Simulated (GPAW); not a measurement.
**Core-hole calculation of the La L₃ edge in LaBi (Fm-3m)**

Aim: the near-edge shape at the La L₃ edge of LaBi (Fm-3m), and what the core hole does to it.

Calculated with GPAW 26.7.0; X-ray absorption from dipole matrix elements to empty bands, plane-wave PAW LDA, without spin-orbit coupling.

The database entry behind the starting cell differs from later determinations by our own check (about 0.2 % short), so it need not match the best structure at ambient conditions.

### 1. Starting point

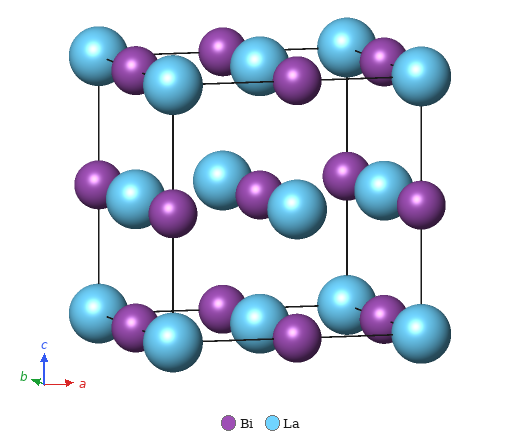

The starting structure, seen slightly off an axis (bismuth purple, lanthanum blue). This picture shows the conventional cell, with its axes. Some periodic images of atoms are drawn too.

Structure file:

```cif
data_structure
_symmetry_space_group_name_H-M 'P 1'
_symmetry_Int_Tables_number 1
_cell_length_a 4.6422
_cell_length_b 4.6422
_cell_length_c 4.6422
_cell_angle_alpha 60.000
_cell_angle_beta 60.000
_cell_angle_gamma 60.000
_cell_volume 70.74
loop_
_atom_site_label
_atom_site_type_symbol
_atom_site_fract_x
_atom_site_fract_y
_atom_site_fract_z
_atom_site_occupancy
Bi1 Bi 0.50000 0.50000 0.50000 1
La2 La 0.00000 0.00000 0.00000 1
```

### 2. The field without a hole

The ground state comes first: it tells whether the system has a gap, which decides how the excited electron is treated.

Input file scf.py:

```python
import numpy as np
from ase import Atoms
from ase.parallel import parprint, paropen
from gpaw import GPAW, PW, FermiDirac, Mixer, MixerDif, setup_paths
from gpaw.test import gen
setup_paths.insert(0, '.')
gen('La', name='nch2p', xcname='LDA', corehole=(2, 1, 0), write_xml=True)
from gpaw.mpi import world
world.barrier()

atoms = Atoms('BiLa',
    cell=[[0, 3.2825, 3.2825],
     [3.2825, 0, 3.2825],
     [3.2825, 3.2825, 0]],
    scaled_positions=[[0.5, 0.5, 0.5],
     [0, 0, 0]],
    pbc=True)
atoms.calc = calc = GPAW(legacy_gpaw=True, mode=PW(430, force_complex_dtype=True), xc='LDA', setups={1: 'nch2p'},
    kpts={'size': (7, 7, 7), 'gamma': True}, occupations=FermiDirac(0.05),
    charge=0, mixer=Mixer(0.1, 5, 50), maxiter=150,
    convergence={'density': 0.0001, 'eigenstates': 1e-6}, txt='scf.txt')
energy = atoms.get_potential_energy() + calc.get_reference_energy()
ef = calc.get_fermi_level()
out = dict(energy=energy, fermi=ef, forces=atoms.get_forces().tolist())
parprint(f'all-electron energy {energy:.4f} eV, Fermi level {ef:.4f} eV')
ev = np.array([[calc.get_eigenvalues(k, s) for k in range(len(calc.get_ibz_k_points()))] for s in range(calc.get_number_of_spins())])
out['homo'], out['lumo'], out['counts'] = ev[ev < ef].max(), ev[ev > ef].min(), sorted(set((ev < ef).sum((0, 2)).tolist()))
out['filled'] = (ev[:, 0] < ef).sum(1).tolist()
import json
with paropen('out.json', 'w') as f:
    json.dump(out, f)
```

Run with:

```console
> OMP_NUM_THREADS=1 mpirun -n 4 gpaw python scf.py
```

Numbers of over 12 decimals in the logs are rounded to 6 here.

The program printed:

```text
Input parameters:
  convergence: {density: 0.0001,
                eigenstates: 1e-06}
  kpts: {gamma: True,
         size: (7, 7, 7)}
  maxiter: 150
  mixer: {backend: pulay,
          beta: 0.1,
          method: separate,
          nmaxold: 5,
          weight: 50}
  mode: {ecut: 430.0,
         force_complex_dtype: True,
         name: pw}
  occupations: {fixmagmom: False,
                name: fermi-dirac,
                width: 0.05}
  setups: {1: nch2p}

Initialize ...

[... PAW data sets ...]

Reference energy: -815366.034102  # eV

Spin-paired calculation

[... convergence settings ...]
Symmetries present (total): 48
  [... symmetry matrices ...]

343 k-points: 7 x 7 x 7 Monkhorst-Pack grid
20 k-points in the irreducible part of the Brillouin zone
       k-points in crystal coordinates                weights
   0:     0.00000000    0.00000000    0.00000000          1/343
   1:     0.14285714    0.14285714    0.00000000          6/343
   2:     0.14285714    0.14285714    0.14285714          8/343
   3:     0.28571429    0.14285714    0.14285714         12/343
   4:     0.28571429    0.28571429    0.00000000          6/343
   5:     0.28571429    0.28571429    0.14285714         24/343
   6:     0.28571429    0.28571429    0.28571429          8/343
   7:     0.42857143   -0.28571429   -0.28571429         12/343
   8:     0.42857143    0.28571429   -0.42857143         48/343
   9:     0.42857143    0.28571429   -0.28571429         24/343
          ...
  19:     0.42857143    0.42857143    0.42857143          8/343

Wave functions: Plane wave expansion
  Cutoff energy: 430.000 eV
  Number of coefficients (min, max): 1423, 1459
  Pulay-stress correction: 0.000000 eV/Ang^3 (de/decut=0.000000)
  Using FFTW library
  Wavefunction extrapolation:
    Improved wavefunction reuse through dual PAW basis

Occupation numbers: Fermi-Dirac:
  width: 0.0500  # eV

Eigensolver
   Davidson(niter=2)

Densities:
  Coarse grid: 24*24*24 grid
  Fine grid: 48*48*48 grid
  Total Charge: 0.000000

Density mixing:
  Method: separate
  Backend: pulay
  Linear mixing parameter: 0.1
  old densities: 5
  Width of damping distribution: 1.1
  Damping of long wavelength oscillations: 50

[... Hamiltonian set-up ...]
Number of atoms: 2
Number of atomic orbitals: 19
Number of bands in calculation: 19
Number of valence electrons: 26
Bands to converge: occupied

... initialized

Initializing position-dependent things.

Density initialized from atomic densities
Creating initial wave functions:
  19 bands from LCAO basis set

                 Bi

       La

Atomic positions and initial magnetic moments

Positions:
   0 Bi     3.282500    3.282500    3.282500    ( 0.0000,  0.0000,  0.0000)
   1 La     0.000000    0.000000    0.000000    ( 0.0000,  0.0000,  0.0000)

Unit cell:
           periodic     x           y           z      points  spacing
  1. axis:    yes    0.000000    3.282500    3.282500    24     0.1579
  2. axis:    yes    3.282500    0.000000    3.282500    24     0.1579
  3. axis:    yes    3.282500    3.282500    0.000000    24     0.1579

  Lengths:   4.642156   4.642156   4.642156
  Angles:   60.000000  60.000000  60.000000

Effective grid spacing dv^(1/3) = 0.1723

iter:   1   -12.941511
iter:   2   -12.884023   -1.81  -1.30
iter:   3   -12.772714   -2.25  -1.37
iter:   4   -12.765288   -3.43  -1.82
iter:   5   -12.771084c  -3.16  -1.90
iter:   6   -12.767698c  -4.04  -2.58
iter:   7   -12.766722c  -3.83  -2.70
iter:   8   -12.766629c  -5.41  -2.92
iter:   9   -12.766641c  -5.19  -3.07
iter:  10   -12.766633c  -6.36c -3.34
iter:  11   -12.766631c  -6.75c -3.78
iter:  12   -12.766633c  -7.40c -4.00c

Converged after 12 iterations.

Dipole moment: (-0.000000, 0.000000, 0.000000) |e|*Ang

Energy contributions relative to reference atoms: (reference = -815366.034102)

Kinetic:        +18.498873
Potential:      -16.355694
External:        +0.000000
XC:             -13.355249
Entropy (-ST):   -0.004076
Local:           -1.552525
SIC:             +0.000000
--------------------------
Free energy:    -12.768671
Extrapolated:   -12.766633

Showing only first 2 kpts
 Kpt  Band  Eigenvalues  Occupancy
  0    11      8.50800    0.00000
  0    12      8.50800    0.00000
  0    13      8.80262    0.00000
  0    14      8.80262    0.00000

  1    11      7.78619    1.07516
  1    12      7.78619    1.07516
  1    13      8.42195    0.00001
  1    14      9.73516    0.00000

Fermi level: 7.79372

No gap
No difference between direct/indirect transitions

Forces in eV/Ang:
  0 Bi    0.00000    0.00000    0.00000
  1 La    0.00000    0.00000    0.00000
Scalar-relativistic atomic LDA calculation for La (Lanthanum, Z=57)
Core hole in 2p state (2p occupation: 6.0)
900 radial gridpoints.
|------------------------------------------------|
|------------------------------------------------|
[... the atom generator's iteration count ...]

Energy contributions:
-------------------------
Kinetic:    +8961.894385
XC:          -196.597652
Potential: -17248.057818
-------------------------
Total:      -8482.761085

state      eigenvalue         ekin         rmax
-----------------------------------------------
1s^2.0 : -1420.878060  1824.587568        0.016
2s^2.0 :  -226.309892   385.551451        0.091
2p^6.0 :  -203.128559   359.304706        0.073
3s^2.0 :   -48.391937   114.917104        0.261
3p^6.0 :   -40.963639   106.006970        0.255
3d^10.0:   -30.198267    97.249962        0.210
4s^2.0 :    -9.758543    34.978109        0.608
4p^6.0 :    -7.336477    30.541930        0.635
4d^10.0:    -3.816230    23.959327        0.672
5s^2.0 :    -1.434450     7.834268        1.405
5p^6.0 :    -0.826369     5.791865        1.583
5d^1.0 :    -0.117867     2.187025        2.236
6s^2.0 :    -0.140036     1.002321        3.764
-----------------------------------------------
(units: Bohr and Hartree)

Generating PAW setup
Kinetic energy of the core from tauc = 9250.729520479847
Cutoffs:
rc(s)=2.300
rc(p)=2.000
rc(d)=1.900
rc(vbar)=1.710
rc(comp)=1.900
rc(nct)=2.300

Kinetic energy of the core states: 8907.282992
Charge: 0.0
Core electrons: 46.0
Valence electrons: 11.0
Pseudo-core charge: 0.295028
Shape function alpha=2.770
Pseudo-electron charge 12.796179
state    eigenvalue         norm
--------------------------------
5s(2) :    -1.434450     1.417622
6s(2) :    -0.140036     1.051500
5p(6) :    -0.826369     1.094764
*p    :     0.173631
5d(1) :    -0.117867     0.994321
*d    :     0.882133
--------------------------------

Diagonalizing with gridspacing h=0.050

state   all-electron     PAW
-------------------------------
5s:      -1.434450    -1.435315
5p:      -0.826369    -0.827266
5d:      -0.117867    -0.118176
*f:                    0.054381
-------------------------------
all-electron energy -815378.8007 eV, Fermi level 7.7937 eV
```

The job ended after 6.8 s (4 MPI ranks of Intel Xeon Platinum 8488C (Sapphire Rapids), shared host; peak memory 0.18 GiB; 26 s of CPU time).

The mesh shows no gap, so the system is treated as a metal and the core electron is put at the Fermi level (neutral cell).

### 3. Spectrum without a core hole, La atom 2

Without a hole the spectrum is the empty density of states of the right symmetry on the absorber, weighted by matrix elements. It needs only the small cell and serves as the baseline. The data set with a hole of occupation 0 only carries the core orbital.

The absorber has 6 Bi at 3.28 Å (octahedral, site symmetry m-3m).

Input file xas.py:

```python
import numpy as np
from ase import Atoms
from ase.parallel import parprint, paropen
from gpaw import GPAW, PW, FermiDirac, Mixer, MixerDif, setup_paths
from gpaw.test import gen
setup_paths.insert(0, '.')
gen('La', name='nch2p', xcname='LDA', corehole=(2, 1, 0), write_xml=True)
from gpaw.mpi import world
world.barrier()

atoms = Atoms('BiLa',
    cell=[[0, 3.2825, 3.2825],
     [3.2825, 0, 3.2825],
     [3.2825, 3.2825, 0]],
    scaled_positions=[[0.5, 0.5, 0.5],
     [0, 0, 0]],
    pbc=True)
atoms.calc = calc = GPAW(legacy_gpaw=True, mode=PW(430, force_complex_dtype=True), xc='LDA', setups={1: 'nch2p'},
    kpts={'size': (9, 9, 9), 'gamma': True}, occupations=FermiDirac(0.1),
    charge=0, mixer=Mixer(0.1, 5, 50), maxiter=150,
    convergence={'density': 0.0001, 'eigenstates': 1e-6}, txt='scf.txt')
energy = atoms.get_potential_energy() + calc.get_reference_energy()
ef = calc.get_fermi_level()
out = dict(energy=energy, fermi=ef, forces=atoms.get_forces().tolist())
parprint(f'all-electron energy {energy:.4f} eV, Fermi level {ef:.4f} eV')
ev = np.array([[calc.get_eigenvalues(k, s) for k in range(len(calc.get_ibz_k_points()))] for s in range(calc.get_number_of_spins())])
out['homo'], out['lumo'], out['counts'] = ev[ev < ef].max(), ev[ev > ef].min(), sorted(set((ev < ef).sum((0, 2)).tolist()))
out['filled'] = (ev[:, 0] < ef).sum(1).tolist()

from ase.units import Ha
from gpaw.xas import dipole_matrix_elements
nb = int(calc.get_number_of_electrons() / 2) + 50
top, nb = nb, nb + 8 + nb // 12
nscf = calc.fixed_density(kpts={'size': (7, 7, 7), 'gamma': True}, nbands=nb,
    convergence={'bands': top, 'eigenstates': 5e-3}, maxiter=60, txt='nscf.txt')
cell = atoms.cell.array
ops = [cell.T @ U.T @ np.linalg.inv(cell.T) for U in nscf.wfs.kd.symmetry.op_scc]
E = np.arange(-25, 34, 0.1)
fwhm = np.interp(E, [4, 25], [3.41, 3.5])
Y, X, zero, highest = 0, 0, 1e9, 1e9
for spin in range(nscf.get_number_of_spins()):
    wfs = nscf.wfs
    mine = wfs.bd.get_slice()  # this rank's bands
    A = dipole_matrix_elements(wfs.setups[1])
    eps = np.zeros((wfs.kd.nibzkpts, nb))
    d = np.zeros((3, A.shape[1], wfs.kd.nibzkpts, nb), complex)
    for kpt in wfs.kpt_u:
        if kpt.s == spin and 1 in kpt.P_ani:
            eps[kpt.k, mine] = kpt.eps_n * Ha
            d[:, :, kpt.k, mine] = (kpt.weight * wfs.nspins / 2) ** 0.5 * np.inner(A, kpt.P_ani[1])
    world.sum(eps)
    world.sum(d)
    T = np.einsum('amkn,bmkn->abkn', d, d.conj()).real
    T = sum(np.einsum('ai,ijkn,bj->abkn', R, T, R) for R in ops) / len(ops)
    empty = eps > ef
    zero, highest = min(zero, eps[empty].min()), min(highest, eps[:, top - 1].min())
    lines = [(eps, T, empty)] if spin == 0 else lines + [(eps, T, empty)]
for eps, T, empty in lines:
    f = np.einsum('aakn->akn', T).reshape(3, -1)
    x = eps.ravel() - zero
    w = np.interp(x, E, fwhm) / 2.35482
    g = np.exp(-0.5 * ((E[:, None] - x) / w) ** 2) / (w * (2 * np.pi) ** 0.5)
    Y = Y + (f * empty.ravel()) @ g.T
    X = X + (f * ~empty.ravel()) @ g.T
out.update(E=E.round(2).tolist(), xas=Y.tolist(), xes=X.tolist(), zero=zero, valid=highest - zero, nk=len(eps), nb=nb)
for i in range(0, len(E), 10):
    parprint(f'{E[i]:7.2f}', *(f'{v:10.3e}' for v in Y[:, i]))
import json
with paropen('out.json', 'w') as f:
    json.dump(out, f)
```

Run with:

```console
> OMP_NUM_THREADS=1 mpirun -n 4 gpaw python xas.py
```

The program printed:

```text
Input parameters:
  convergence: {density: 0.0001,
                eigenstates: 1e-06}
  kpts: {gamma: True,
         size: (9, 9, 9)}
  maxiter: 150
  mixer: {backend: pulay,
          beta: 0.1,
          method: separate,
          nmaxold: 5,
          weight: 50}
  mode: {ecut: 430.0,
         force_complex_dtype: True,
         name: pw}
  occupations: {fixmagmom: False,
                name: fermi-dirac,
[...]
*d    :     0.882133
--------------------------------

Diagonalizing with gridspacing h=0.050

state   all-electron     PAW
-------------------------------
5s:      -1.434450    -1.435315
5p:      -0.826369    -0.827266
5d:      -0.117867    -0.118176
*f:                    0.054381
-------------------------------
all-electron energy -815378.8041 eV, Fermi level 7.8754 eV
[...]
32.00  1.447e-06  1.447e-06  1.447e-06
  33.00  1.424e-06  1.424e-06  1.424e-06
[key lines of the parts left out:]
Converged after 13 iterations.
Dipole moment: (-0.000000, -0.000000, 0.000000) |e|*Ang
Free energy:    -12.776017
Fermi level: 7.87537
```

It took 12 s on 4 MPI ranks; peak memory 0.22 GiB; 47 s of CPU time.

The La L₃ spectrum, La atom 2, no core hole (energy from the lowest empty level; intensity scaled to a mean of 1 over the first 20 eV):

```
E (eV)  intensity
  -2.0       0.07
  -0.5       0.44
   1.0       1.37
   2.5       2.15
   4.0       1.78
   5.5       1.07
   7.0       0.90
   8.5       0.84
  10.0       0.75
  11.5       0.72
  13.0       0.75
  14.5       0.73
  16.0       0.66
  17.5       0.65
  19.0       0.71
  20.5       0.81
  22.0       0.85
  23.5       0.81
  25.0       0.72
  26.5       0.62
  28.0       0.59
  29.5       0.62
  31.0       0.66
```

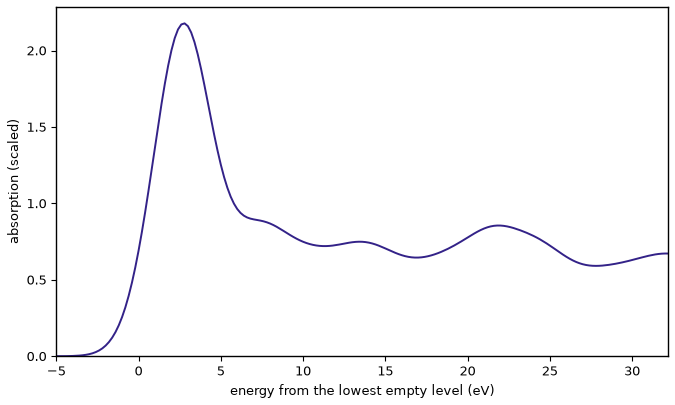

The La L₃ edge, La atom 2, no core hole: main maxima at 2.8 and 21.8 eV.

Main maxima below 30 eV (height): 2.8 eV (2.18) and 21.8 eV (0.86). At an L edge the dipole rule selects empty d (and weakly s) states on the absorber, and the strong line at the onset measures the empty part of its d band.

The same matrix elements for filled bands give the La L₃ emission of La atom 2 (ground-state approximation; energy from the lowest empty level, largest value 1):

```csv
E (eV),emission
-24.0,0.00
-22.5,0.00
-21.0,0.00
-19.5,0.00
-18.0,0.00
-16.5,0.00
-15.0,0.00
-13.5,0.00
-12.0,0.01
-10.5,0.03
-9.0,0.02
-7.5,0.01
-6.0,0.04
-4.5,0.27
-3.0,0.79
-1.5,0.97
0.0,0.49
1.5,0.10
3.0,0.01
```

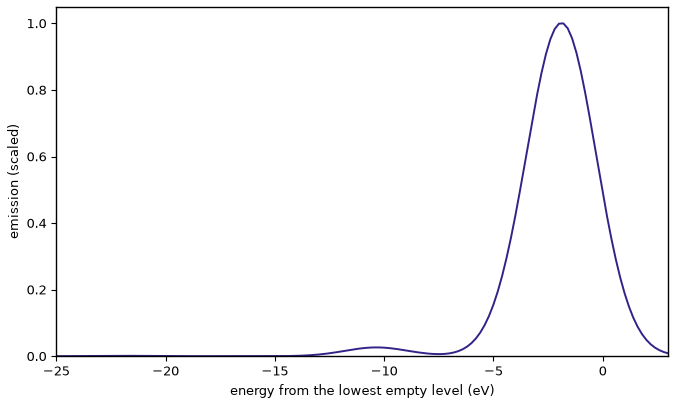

X-ray emission from the filled bands.

Emission maxima: -1.8 eV (1.00).

### 4. Supercell without a hole, the energy reference

The photon energy needs a difference of total energies, so the cell and mesh of the coming hole run are first run without a hole.

scf.py, as its differences from that of step 2:

```diff
@@ -10,11 +10,17 @@
 
-atoms = Atoms('BiLa',
-    cell=[[0, 3.2825, 3.2825],
-     [3.2825, 0, 3.2825],
-     [3.2825, 3.2825, 0]],
+atoms = Atoms('Bi4La4',
+    cell=[[0, 0, 6.565],
+     [6.565, 0, 0],
+     [0, 6.565, 0]],
     scaled_positions=[[0.5, 0.5, 0.5],
-     [0, 0, 0]],
+     [0.5, 0, 0],
+     [0, 0, 0.5],
+     [0, 0.5, 0],
+     [0, 0, 0],
+     [0, 0.5, 0.5],
+     [0.5, 0.5, 0],
+     [0.5, 0, 0.5]],
     pbc=True)
-atoms.calc = calc = GPAW(legacy_gpaw=True, mode=PW(430, force_complex_dtype=True), xc='LDA', setups={1: 'nch2p'},
-    kpts={'size': (7, 7, 7), 'gamma': True}, occupations=FermiDirac(0.05),
+atoms.calc = calc = GPAW(legacy_gpaw=True, mode=PW(430, force_complex_dtype=True), xc='LDA', setups={4: 'nch2p'},
+    kpts={'size': (4, 4, 4), 'gamma': True}, occupations=FermiDirac(0.1),
     charge=0, mixer=Mixer(0.1, 5, 50), maxiter=150,
```

Run with:

```console
> OMP_NUM_THREADS=1 mpirun -n 4 gpaw python scf.py
```

The program printed:

```text
Input parameters:
  convergence: {density: 0.0001,
                eigenstates: 1e-06}
  kpts: {gamma: True,
         size: (4, 4, 4)}
  maxiter: 150
  mixer: {backend: pulay,
          beta: 0.1,
          method: separate,
          nmaxold: 5,
          weight: 50}
  mode: {ecut: 430.0,
         force_complex_dtype: True,
         name: pw}
  occupations: {fixmagmom: False,
                name: fermi-dirac,
[...]
6s(2) :    -0.140036     1.051500
5p(6) :    -0.826369     1.094764
*p    :     0.173631
5d(1) :    -0.117867     0.994321
*d    :     0.882133
--------------------------------

Diagonalizing with gridspacing h=0.050

state   all-electron     PAW
-------------------------------
5s:      -1.434450    -1.435315
5p:      -0.826369    -0.827266
5d:      -0.117867    -0.118176
*f:                    0.054381
-------------------------------
all-electron energy -3261848.6116 eV, Fermi level 7.5863 eV
[key lines of the parts left out:]
Converged after 22 iterations.
Dipole moment: (-0.000000, -0.000000, -0.000000) |e|*Ang
Free energy:    -51.695365
Fermi level: 7.58635
```

Elapsed: 29 s, on 4 MPI ranks; peak memory 0.26 GiB.

Reference energy: -3261848.612 eV with the cores included.

(Part 1 of 3 ends here.)

[Banner, clock and machine lines of the logs are left out without a mark of their own.]

[Logs are printed without paths, hosts, clocks, repeated set-up lines and the standing remarks that a program may print on its own settings, such as how far it seeks lower states.]

[Hosts, paths, dates, database ids (printed as entryN), source tags and the programs' standing remarks are cut or masked in the printed files.]

[Lists of maxima count a maximum above −3 eV only where it reaches 4 % of the highest in the window and stands out from its surroundings by 2 % of it (1.5 % where it reaches 55 %); shoulders and weaker maxima are passed over, and of the rest the first, up to two pre-edge ones and the few strongest are named.]
